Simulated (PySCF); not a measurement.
## Electronic structure of CH₁₀N₂Si₂ in real space

```xyz
15

Si   -0.9690   -1.5410    0.2582
N     0.2638   -0.3562   -0.1249
Si    1.9890   -0.3938    0.1576
N    -0.0524    0.8512   -0.8013
C    -0.9033    1.7410   -0.0459
H    -1.8344   -1.1864    1.4284
H    -0.2777   -2.8287    0.5534
H    -1.8701   -1.6836   -0.9307
H     2.2925   -1.6444    0.9205
H     2.4245    0.7893    0.9602
H     2.7540   -0.4011   -1.1263
H    -0.4652    0.6330   -1.7079
H    -1.1045    2.6380   -0.6507
H    -1.8769    1.3001    0.2537
H    -0.3822    2.0577    0.8704
```

Geometry: PBE0-D3(BJ)/def2-SVP.

The calculation used PBE0/pcSseg-1, SCF density, gas phase, non-relativistic in PySCF 2.14.0.

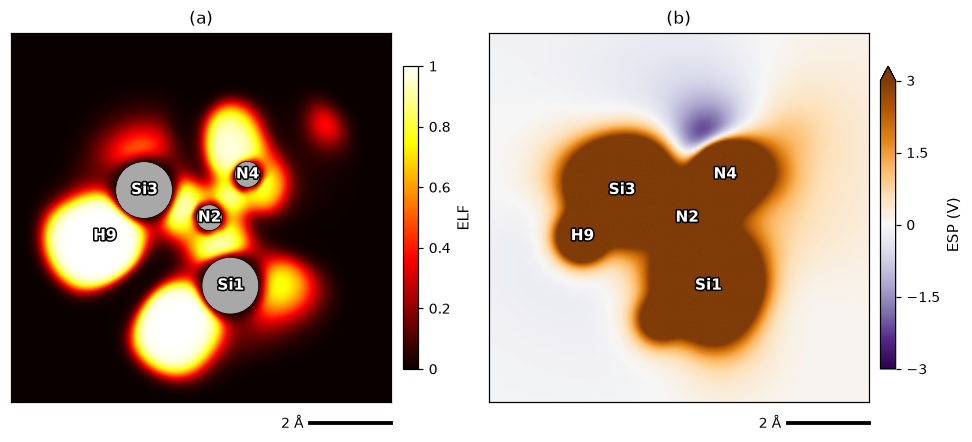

Figure 1. (a) ELF; (b) electrostatic potential on the plane of atoms Si1, N2 and N4. Grey discs cover the atomic cores in the ELF map.

### Read the bonding off the picture.

The section cuts through Si, N and H sites.
N–N (1.42 Å): the ELF peaks at about 0.90 between the atoms; a covalent bond.
Si–N (1.75 Å): the ELF peaks at about 0.90 between the atoms: a polar covalent bond.
Si–H (1.50 Å): the ELF climbs to about 1 towards the hydrogen, as it does in any bond to H.
The ELF also peaks beside N4, away from the bonds: lone-pair regions.
In this plane, outside the dense part of the molecule, the potential is most negative (−2.1 V) near N4.

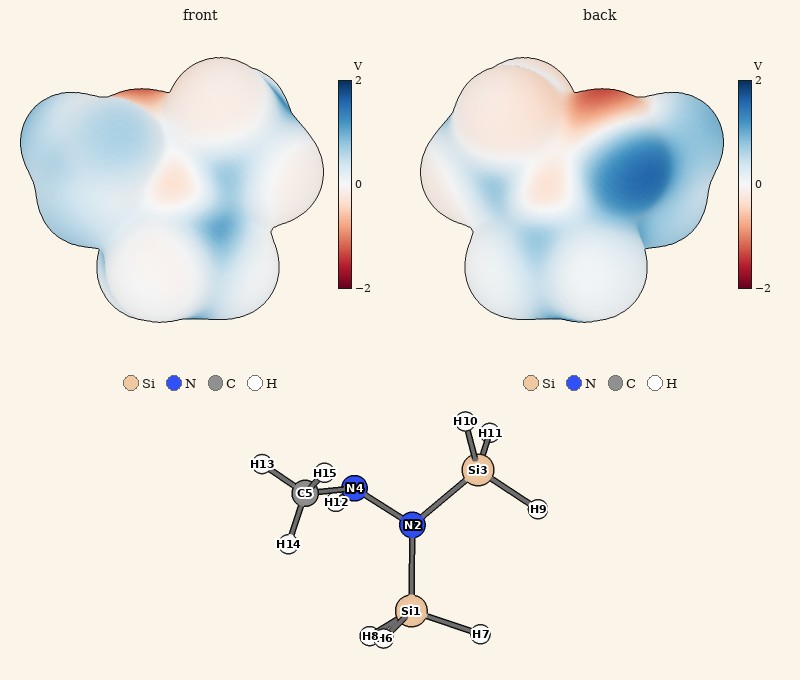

Figure 2. The molecular electrostatic potential painted on the density surface at 0.002 e/bohr³, seen from the front and from behind; the colour scale runs from red (negative) to blue (positive). The bare structure is drawn below in the same view.

### Where is the surface potential most negative and most positive?

The most negative region (about −1.2 V) lies over N4, the most positive (about +1.5 V) over H12. N4 is a likely acceptor of a hydrogen bond.

The PBE0/pcSseg-1 NMR shielding run behind this (15 atoms in its input) took 16 s of wall time on one thread of Arm Neoverse V2, with a peak memory of 0.85 GiB. The host was shared with other jobs.
